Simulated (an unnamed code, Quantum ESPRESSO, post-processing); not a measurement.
# Au(111), 5 layers: capacitance across a vacuum gap, part 4 of 6

Aim: potential against charge for Au(111), 5 layers facing a metal electrode, and the capacitance that follows.

Quantum ESPRESSO 7.5; plane-wave DFT, PBE, GBRV ultrasoft pseudopotentials; geometry by the unnamed code with PAW datasets.

So far. Step 7 (Ground state: charge 0.0216 e): The electrode's potential over the Fermi level goes from 6.532 to 7.740 eV, the far face's from 5.219 to 5.224 eV.

**8. SCF with pw.x: charge 0.0432 e**

File q5.in:

```
&control
  prefix = 'q5'
  outdir = './out'
  pseudo_dir = './pseudo'
  calculation = 'scf'
  tprnfor = .true.
/
&system
  ibrav = 0
  nat = 5
  ntyp = 1
  ecutwfc = 40
  ecutrho = 200
  occupations = 'smearing'
  smearing = 'mv'
  degauss = 0.02
  assume_isolated = 'esm'
  esm_bc = 'bc3'
  tot_charge = 0.0432
/
&electrons
  conv_thr = 1e-08
  mixing_beta = 0.4
  electron_maxstep = 120
  mixing_mode = 'local-TF'
  startingpot = 'file'
/
ATOMIC_SPECIES
  Au  196.9666  au_pbe_v1.uspp.F.UPF
CELL_PARAMETERS angstrom
  2.88499566719813 0.00000000000000 0.00000000000000
  1.44249783359907 2.49847953760162 0.00000000000000
  0.00000000000000 0.00000000000000 24.42235639320000
ATOMIC_POSITIONS crystal
  Au  0.666666666667 0.666666666667 -0.136902046916
  Au  0.000000000000 0.000000000000 -0.040449883916
  Au  0.333333333333 0.333333333333 0.056002278984
  Au  0.666666666667 0.666666666667 0.156679391927
  Au  -0.000000000000 -0.000000000000 0.259740316562
K_POINTS automatic
  12 12 1 0 0 0
```

The run is started by

```sh
> cp -r out/q4.save out/q5.save
> OMP_NUM_THREADS=1 mpirun -n 4 pw.x -nk 4 -in q5.in > q5.out
```

What it wrote:

```text
[banner, memory and clock lines left out]
Program PWSCF v.7.5 starts
[...]
Message from routine setup:
[...]
number of electrons       =        54.96
     number of Kohn-Sham states=           33
     kinetic-energy cutoff     =      40.0000  Ry
     charge density cutoff     =     200.0000  Ry
[...]
number of k points=    19  Marzari-Vanderbilt smearing, width (Ry)=  0.0200
[...]
Dense  grid:    56919 G-vectors     FFT dimensions: (  25,  25, 216)
[...]
The initial density is read from file :
[...]
negative rho (up, down):  6.606E-05 0.000E+00
     Starting wfcs are   45 randomized atomic wfcs
[...]
negative rho (up, down):  4.639E-04 0.000E+00
[...]
estimated scf accuracy    <       2.19679660 Ry
[...]
negative rho (up, down):  1.113E-03 0.000E+00
[...]
estimated scf accuracy    <       0.86881083 Ry
[...]
negative rho (up, down):  8.978E-04 0.000E+00
[...]
estimated scf accuracy    <       0.02186662 Ry
[...]
negative rho (up, down):  2.271E-04 0.000E+00
[...]
estimated scf accuracy    <       0.00746468 Ry
[...]
negative rho (up, down):  1.237E-05 0.000E+00
[...]
estimated scf accuracy    <       0.00539546 Ry
[...]
estimated scf accuracy    <       0.00381787 Ry
[...]
estimated scf accuracy    <       0.00094477 Ry
[...]
estimated scf accuracy    <       0.00058274 Ry
[...]
estimated scf accuracy    <       0.00023542 Ry
[...]
estimated scf accuracy    <       0.00026403 Ry
[...]
negative rho (up, down):  2.000E-08 0.000E+00
[...]
estimated scf accuracy    <       0.00006512 Ry
[...]
estimated scf accuracy    <       0.00009448 Ry
[...]
negative rho (up, down):  8.070E-08 0.000E+00
[...]
estimated scf accuracy    <       0.00008129 Ry
[...]
negative rho (up, down):  2.498E-06 0.000E+00
[...]
estimated scf accuracy    <       0.00001499 Ry
[...]
negative rho (up, down):  2.375E-06 0.000E+00
[...]
estimated scf accuracy    <       0.00000861 Ry
[...]
negative rho (up, down):  5.040E-05 0.000E+00
[...]
estimated scf accuracy    <       0.00000404 Ry
[...]
negative rho (up, down):  4.726E-05 0.000E+00
[...]
estimated scf accuracy    <       0.00000135 Ry
[...]
negative rho (up, down):  4.153E-05 0.000E+00
[...]
estimated scf accuracy    <       0.00000042 Ry
[...]
negative rho (up, down):  4.388E-05 0.000E+00
[...]
estimated scf accuracy    <       0.00000048 Ry
[...]
negative rho (up, down):  4.436E-05 0.000E+00
[...]
estimated scf accuracy    <       0.00000038 Ry
[...]
negative rho (up, down):  4.495E-05 0.000E+00
[...]
estimated scf accuracy    <       0.00000030 Ry
[...]
negative rho (up, down):  3.911E-05 0.000E+00
[...]
estimated scf accuracy    <       0.00000029 Ry
[...]
negative rho (up, down):  3.813E-05 0.000E+00
[...]
estimated scf accuracy    <       0.00000023 Ry
[...]
negative rho (up, down):  4.939E-05 0.000E+00
[...]
estimated scf accuracy    <       0.00000041 Ry
[...]
negative rho (up, down):  4.492E-05 0.000E+00
[...]
estimated scf accuracy    <       0.00000035 Ry
[...]
negative rho (up, down):  3.798E-05 0.000E+00
[...]
estimated scf accuracy    <       0.00000041 Ry
[...]
negative rho (up, down):  4.959E-05 0.000E+00
[...]
estimated scf accuracy    <       0.00000040 Ry
[...]
negative rho (up, down):  6.388E-05 0.000E+00
[...]
estimated scf accuracy    <       0.00000012 Ry
[...]
negative rho (up, down):  7.044E-05 0.000E+00
[...]
estimated scf accuracy    <       0.00000003 Ry
[...]
negative rho (up, down):  6.799E-05 0.000E+00
[...]
estimated scf accuracy    <       0.00000002 Ry
[...]
negative rho (up, down):  6.998E-05 0.000E+00
[...]
the Fermi energy is   -10.1814 ev
!    total energy              =    -574.86759464 Ry
     estimated scf accuracy    <          7.9E-09 Ry
     smearing contrib. (-TS)   =      -0.00032806 Ry
     internal energy E=F+TS    =    -574.86726658 Ry
[...]
one-electron contribution =  -48935.91463110 Ry
     hartree contribution      =   24485.39072943 Ry
     xc contribution           =    -311.12743548 Ry
     ewald contribution        =   24186.78407057 Ry
     convergence has been achieved in  31 iterations
     negative rho (up, down):  6.998E-05 0.000E+00
[...]
Total force =     0.024626     Total SCF correction =     0.000664
[...]
```

This step gave:

```
Fermi energy                                                   : -10.18 eV
vacuum line at the lower end of the cell, over the Fermi level : 5.228 eV
slope of the potential above                                   : 1.081 eV/Å
vacuum line at the upper end of the cell, over the Fermi level : 10.18 eV
```

The electrode's potential over the Fermi level goes from 7.740 to 10.178 eV, the far face's from 5.224 to 5.228 eV.

Gauss's law asks for a slope of 180.95 q/A = 1.084 eV/Å in the gap; the run gives 1.081.

Each curve counts from the Fermi level of its own run.

The potential energy (potential at -0.0216 e) oscillates, so the rows of the table below give means over windows of 1.24 Å about each position, cut where the curve ends. Its maxima inside the range that stand out by 2 % of the span (Å: eV): -3.4: -1.82, -2.1: 0.440, -1.0: -2.17, 0.2: 0.370, 1.4: -2.06, 2.6: 1.10, 3.8: -2.08, 5.1: 1.58, 6.3: -1.65, 8.5: 4.80. Its minima: -3.7: -2.49, -2.9: -2.65, -1.5: -3.00, -0.6: -2.99, 0.9: -2.90, 1.8: -2.88, 3.4: -2.85, 4.3: -2.84, 5.9: -2.43, 6.8: -2.32.

The runs together. Table of potential energy by z; means over each step:

```csv
z (Å),potential at -0.0216 e (eV),potential at -0.0108 e (eV),potential at 0 e (eV),potential at 0.0108 e (eV),potential at 0.0216 e (eV),potential at 0.0432 e (eV)
-11.59,5.21,5.22,5.22,5.22,5.22,5.23
-10.35,5.21,5.22,5.22,5.22,5.22,5.23
-9.11,5.21,5.22,5.22,5.22,5.22,5.23
-7.87,5.21,5.22,5.22,5.22,5.22,5.23
-6.63,5.20,5.21,5.21,5.21,5.21,5.22
-5.39,4.87,4.88,4.88,4.88,4.88,4.89
-4.15,0.0289,0.0373,0.0342,0.0350,0.0382,0.0391
-2.91,-1.80,-1.79,-1.79,-1.79,-1.79,-1.79
-1.67,-1.61,-1.61,-1.61,-1.61,-1.61,-1.61
-0.43,-1.85,-1.84,-1.84,-1.84,-1.84,-1.85
0.81,-1.78,-1.78,-1.78,-1.78,-1.78,-1.79
2.05,-1.33,-1.33,-1.33,-1.34,-1.34,-1.34
3.29,-1.67,-1.67,-1.67,-1.67,-1.67,-1.67
4.53,-1.14,-1.13,-1.13,-1.13,-1.13,-1.12
5.77,-1.17,-1.16,-1.15,-1.14,-1.13,-1.11
7.01,-0.455,-0.441,-0.428,-0.414,-0.398,-0.366
8.25,4.55,4.69,4.84,5.00,5.17,5.51
9.49,4.43,4.87,5.32,5.78,6.26,7.22
10.73,3.79,4.55,5.34,6.13,6.94,8.57
11.97,3.25,4.29,5.34,6.40,7.48,9.65
```

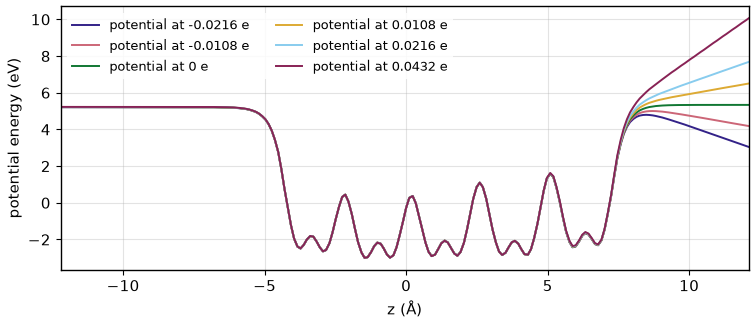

Potential energy against z.

**9. Potential against charge, and the capacitance**

This step gave:

- mean capacitance (straight-line fit): 2.002 μF/cm²
- effective gap ε₀/C: 4.423 Å

The electrode's potential less the Fermi level by charge of the slab:

```csv
charge of the slab (1e13 e/cm²),electrode's potential less the Fermi level (eV)
-3.00,2.99
-1.50,4.15
0.00,5.34
1.50,6.53
3.00,7.74
5.99,10.2
```

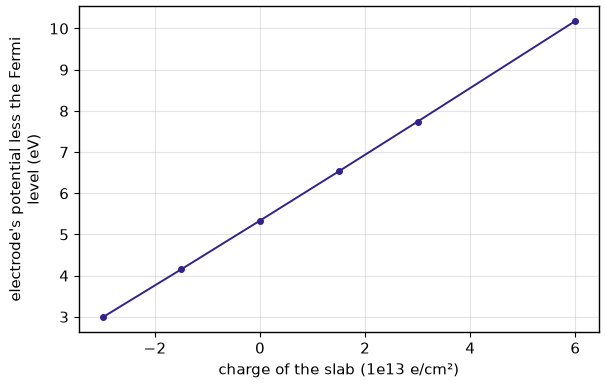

Electrode's potential less the Fermi level, plotted against charge of the slab.

Table of differential capacitance by charge of the slab:

```csv
charge of the slab (1e13 e/cm²),differential capacitance (μF/cm²)
-2.25,2.06
-0.75,2.03
0.75,2.01
2.25,1.99
4.49,1.97
```

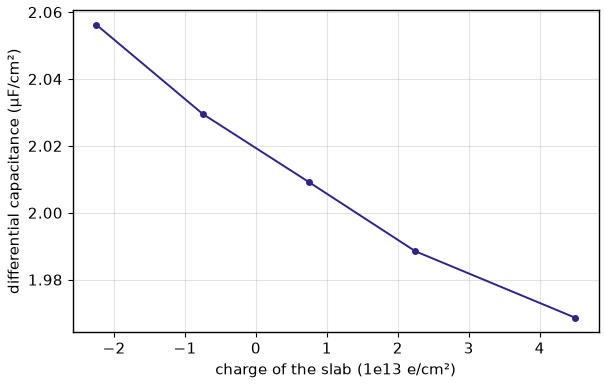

Differential capacitance against charge of the slab.

**10. Self-consistent run: constant Fermi level -4.0 eV**

GC-SCF turns the question round: the Fermi level is set (gcscf_mu, against the electrode) and the charge is found.

mu0.in is the input of step 8 with these lines changed:

```diff
@@ -1,3 +1,3 @@
 &control
-  prefix = 'q5'
+  prefix = 'mu0'
   outdir = './out'
@@ -18,10 +18,14 @@
   esm_bc = 'bc3'
-  tot_charge = 0.0432
+  lgcscf = .true.
+  gcscf_mu = -4.0
+  gcscf_conv_thr = 0.001
 /
 &electrons
-  conv_thr = 1e-08
-  mixing_beta = 0.4
-  electron_maxstep = 120
-  mixing_mode = 'local-TF'
-  startingpot = 'file'
+  conv_thr = 1e-09
+  mixing_beta = 0.2
+  electron_maxstep = 160
+  mixing_mode = 'TF'
+  diagonalization = 'rmm-davidson'
+  diago_rmm_conv = .false.
+  diago_full_acc = .true.
 /
```

The run is started by

```sh
> OMP_NUM_THREADS=1 mpirun -n 4 pw.x -nk 4 -in mu0.in > mu0.out
```

What it wrote:

```text
[banner, memory and clock lines left out]
Program PWSCF v.7.5 starts
[citation notice left out]

[...]
Message from routine iosys:
[...]
Message from routine setup:
[...]
bravais-lattice index     =            0
     lattice parameter (alat)  =       5.4519  a.u.
     unit-cell volume          =    1187.9691 (a.u.)^3
     number of atoms/cell      =            5
     number of atomic types    =            1
     number of electrons       =        55.00
     number of Kohn-Sham states=           34
     kinetic-energy cutoff     =      40.0000  Ry
     charge density cutoff     =     200.0000  Ry
     scf convergence threshold =      1.0E-09
     mixing beta               =       0.2000
     number of iterations used =            8  TF        mixing
     Exchange-correlation= SLA  PW   PBE  PBE
                           (   1   4   3   4   0   0   0)

     Effective Screening Medium Method
     Boundary Conditions: Vacuum-Slab-Metal
     total charge in unit cell        =   0.0000
     grid points for fit at edges     =        4

     >>>>> Grand-Canonical SCF is activated <<<<<
     Initial Total Charge  =     0.000000 e
     Target Fermi Energy   =    -4.000000 eV
     Thr. of Fermi Energy  =     0.001000 eV
     Wave-shift of Kerker  =     0.400000 bohr^-1
     Wave-shift of Hartree =     1.500000 bohr^-1
     Mixing Rate of Fermi  =     0.050000

[...]
PseudoPot. # 1 for Au read from file:
     ./pseudo/au_pbe_v1.uspp.F.UPF
     Pseudo is Ultrasoft + core correction, Zval = 11.0
     Generated by new atomic code, or converted to UPF format
     Using radial grid of  985 points,  7 beta functions with:
                l(1) =   0
                l(2) =   0
                l(3) =   1
                l(4) =   1
                l(5) =   2
                l(6) =   2
                l(7) =   3
     Q(r) pseudized with  6 coefficients,  rinner =    1.900   1.900   1.900
                                                       1.900   1.900   1.900
                                                       1.900

     atomic species   valence    mass     pseudopotential
     Au               11.00   196.96660     Au( 1.00)

      6 Sym. Ops. (no inversion) found

[...]
number of k points=    19  Marzari-Vanderbilt smearing, width (Ry)=  0.0200
[...]
Dense  grid:    56919 G-vectors     FFT dimensions: (  25,  25, 216)

     Smooth grid:    40301 G-vectors     FFT dimensions: (  24,  24, 192)

     Check: negative core charge=   -0.000006

     Initial potential from superposition of free atoms

     starting charge      54.9994, renormalised to      55.0000

     negative rho (up, down):  3.959E-05 0.000E+00
     Starting wfcs are   45 randomized atomic wfcs

     Self-consistent Calculation

     iteration #  1     ecut=    40.00 Ry     beta= 0.20
     Davidson diagonalization with overlap
     ethr =  1.00E-05,  avg # of iterations = 60.9

     negative rho (up, down):  6.254E-05 0.000E+00

     total energy              =    -574.93089942 Ry
     estimated scf accuracy    <       0.15338407 Ry

     total charge of GC-SCF    =      -0.00026975 e
     the Fermi energy          =      -4.16895473 eV
                        (error :       0.16895473 eV)

     iteration #  2     ecut=    40.00 Ry     beta= 0.20
[...]
negative rho (up, down):  3.539E-04 0.000E+00

[...]
total energy              =    -574.85074208 Ry
     estimated scf accuracy    <       0.08356648 Ry

     total charge of GC-SCF    =      -0.00357896 e
     the Fermi energy          =      -4.52719822 eV
                        (error :       0.52719822 eV)

     iteration #  3     ecut=    40.00 Ry     beta= 0.20
     RMM-DIIS diagonalization
[...]
negative rho (up, down):  3.279E-04 0.000E+00

[...]
total energy              =    -574.89214993 Ry
     estimated scf accuracy    <       0.00741185 Ry

     total charge of GC-SCF    =      -0.00420702 e
     the Fermi energy          =      -4.52768375 eV
                        (error :       0.52768375 eV)

     iteration #  4     ecut=    40.00 Ry     beta= 0.20
     RMM-DIIS diagonalization
[...]
negative rho (up, down):  5.010E-04 0.000E+00

[...]
total energy              =    -574.89290115 Ry
     estimated scf accuracy    <       0.00292040 Ry

     total charge of GC-SCF    =      -0.00683170 e
     the Fermi energy          =      -4.47783249 eV
                        (error :       0.47783249 eV)

     iteration #  5     ecut=    40.00 Ry     beta= 0.20
[...]
negative rho (up, down):  9.792E-04 0.000E+00

[...]
total energy              =    -574.89130625 Ry
     estimated scf accuracy    <       0.00158329 Ry

     total charge of GC-SCF    =      -0.00922363 e
     the Fermi energy          =      -4.06168113 eV
                        (error :       0.06168113 eV)

     iteration #  6     ecut=    40.00 Ry     beta= 0.20
     RMM-DIIS diagonalization
[...]
negative rho (up, down):  1.008E-03 0.000E+00

[...]
total energy              =    -574.89184407 Ry
     estimated scf accuracy    <       0.00043106 Ry

     total charge of GC-SCF    =      -0.00896638 e
     the Fermi energy          =      -4.00356695 eV
                        (error :       0.00356695 eV)

[...]
iteration # 27     ecut=    40.00 Ry     beta= 0.20
     RMM-DIIS diagonalization
     c_bands:  1 eigenvalues not converged
[...]
negative rho (up, down):  1.684E-04 0.000E+00

[...]
total energy              =    -574.89313596 Ry
     estimated scf accuracy    <          2.7E-09 Ry

     total charge of GC-SCF    =      -0.01215571 e
     the Fermi energy          =      -4.00035824 eV
                        (error :       0.00035824 eV)

     iteration # 28     ecut=    40.00 Ry     beta= 0.20
     RMM-DIIS diagonalization
     c_bands:  1 eigenvalues not converged
[...]
negative rho (up, down):  1.180E-04 0.000E+00

[...]
total energy              =    -574.89318515 Ry
     estimated scf accuracy    <          2.2E-09 Ry

     total charge of GC-SCF    =      -0.01216939 e
     the Fermi energy          =      -4.00028792 eV
                        (error :       0.00028792 eV)

     iteration # 29     ecut=    40.00 Ry     beta= 0.20
     RMM-DIIS diagonalization
     c_bands:  2 eigenvalues not converged
[...]
negative rho (up, down):  1.026E-04 0.000E+00

[...]
total energy              =    -574.89310786 Ry
     estimated scf accuracy    <          1.5E-09 Ry

     total charge of GC-SCF    =      -0.01216623 e
     the Fermi energy          =      -4.00016736 eV
                        (error :       0.00016736 eV)

     iteration # 30     ecut=    40.00 Ry     beta= 0.20
[...]
negative rho (up, down):  5.702E-05 0.000E+00

[...]
End of self-consistent calculation

          k = 0.0000 0.0000 0.0000 (  5193 PWs)   bands (ev):

   -13.3418 -12.4433 -11.5371 -11.1086 -10.8987  -8.7269  -8.6142  -8.5636
    -8.5636  -8.4398  -8.4398  -8.3106  -8.3106  -8.2112  -8.0713  -8.0713
    -7.8357  -7.8357  -7.1352  -7.0886  -7.0886  -6.8854  -6.8854  -6.5282
    -6.5282  -6.1106  -6.1106  -5.9545  -5.9545  -4.9516  -3.9983  -0.2988
     0.4903   0.5663

          k = 0.0000 0.0962 0.0000 (  5159 PWs)   bands (ev):

   -13.1290 -12.2336 -11.3296 -10.9183 -10.6981  -8.8290  -8.7192  -8.6400
    -8.4503  -8.4323  -8.3741  -8.3316  -8.2687  -8.1796  -8.0954  -7.9486
    -7.9096  -7.7099  -7.5532  -7.1876  -7.1702  -6.8823  -6.8395  -6.5345
    -6.4981  -6.3631  -6.1149  -5.9499  -5.9415  -4.5173  -3.3787  -0.1589
     0.6202   0.7254

[...]
the Fermi energy is    -4.0003 ev

!    total energy              =    -574.89293255 Ry
     estimated scf accuracy    <          9.7E-10 Ry

!    total charge of GC-SCF    =      -0.01219564 e
     smearing contrib. (-TS)   =      -0.00033745 Ry
     internal energy E=F+TS    =    -574.89259510 Ry

     The total energy is F=E-TS. E is the sum of the following terms:
     one-electron contribution =  -48960.81288688 Ry
     hartree contribution      =   24510.28428750 Ry
     xc contribution           =    -311.15165174 Ry
     ewald contribution        =   24186.78407057 Ry
     pot.stat. contrib. (-muN) =       0.00358545 Ry

     convergence has been achieved in  30 iterations

     negative rho (up, down):  5.702E-05 0.000E+00

     Forces acting on atoms (cartesian axes, Ry/au):

     atom    1 type  1   force =     0.00000000    0.00000000   -0.01937701
     atom    2 type  1   force =     0.00000000    0.00000000    0.00518354
     atom    3 type  1   force =     0.00000000    0.00000000    0.01389029
     atom    4 type  1   force =     0.00000000    0.00000000    0.00009907
     atom    5 type  1   force =     0.00000000    0.00000000   -0.00010313

     Total force =     0.024399     Total SCF correction =     0.000766

[...]
```

Numbers from this step:

- Fermi energy: -4.000 eV
- charge found by GC-SCF: -0.01220 e
- vacuum line at the lower end of the cell, over the Fermi level: 5.203 eV
- slope of the potential above: -0.3048 eV/Å
- vacuum line at the upper end of the cell, over the Fermi level: 4.001 eV

The potential energy, planar mean oscillates, so the rows of the table below give means over windows of 1.24 Å about each position, cut where the curve ends. Its maxima inside the range that stand out by 2 % of the span (Å: eV): -3.4: -1.82, -2.1: 0.432, -1.0: -2.18, 0.2: 0.363, 1.4: -2.07, 2.6: 1.09, 3.8: -2.08, 5.1: 1.58, 6.3: -1.65, 8.7: 4.97. Its minima: -3.7: -2.50, -2.9: -2.66, -1.5: -3.01, -0.6: -3.00, 0.9: -2.91, 1.8: -2.89, 3.4: -2.85, 4.3: -2.84, 5.9: -2.42, 6.8: -2.31.

Electrostatic potential energy of an electron; zero at the Fermi level. Potential energy, planar mean against z; means over each step:

```csv
z (Å),"potential energy, planar mean (eV)"
-11.59,5.20
-10.35,5.20
-9.11,5.20
-7.87,5.20
-6.63,5.19
-5.39,4.86
-4.15,0.0204
-2.91,-1.81
-1.67,-1.62
-0.43,-1.85
0.81,-1.79
2.05,-1.34
3.29,-1.68
4.53,-1.14
5.77,-1.17
7.01,-0.446
8.25,4.67
9.49,4.81
10.73,4.45
11.97,4.15
```

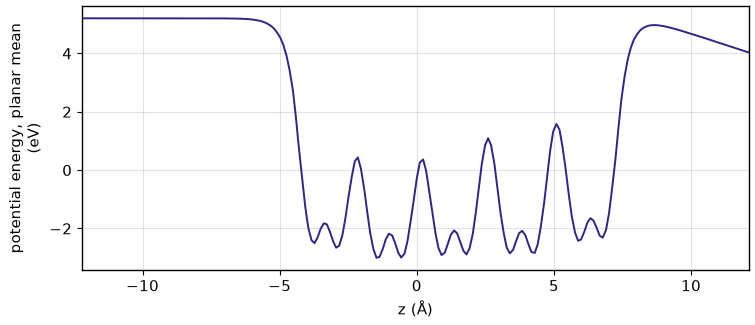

Potential energy, planar mean against z.

Gauss's law asks for a slope of 180.95 q/A = -0.306 eV/Å in the gap; the run gives -0.305.

(Part 4 of 6 ends here.)

[Logs are printed without paths, hosts, clocks, repeated set-up lines and the standing remarks that a program may print on its own settings, such as how far it seeks lower states.]

[Hosts, paths, dates, database ids (printed as entryN), source tags and the programs' standing remarks are cut or masked in the printed files.]

[Maps of the electrostatic potential energy from the unnamed code leave out the sawtooth potential of an applied field or a dipole correction, so their vacuum need not be flat; planar profiles and work functions include it.]
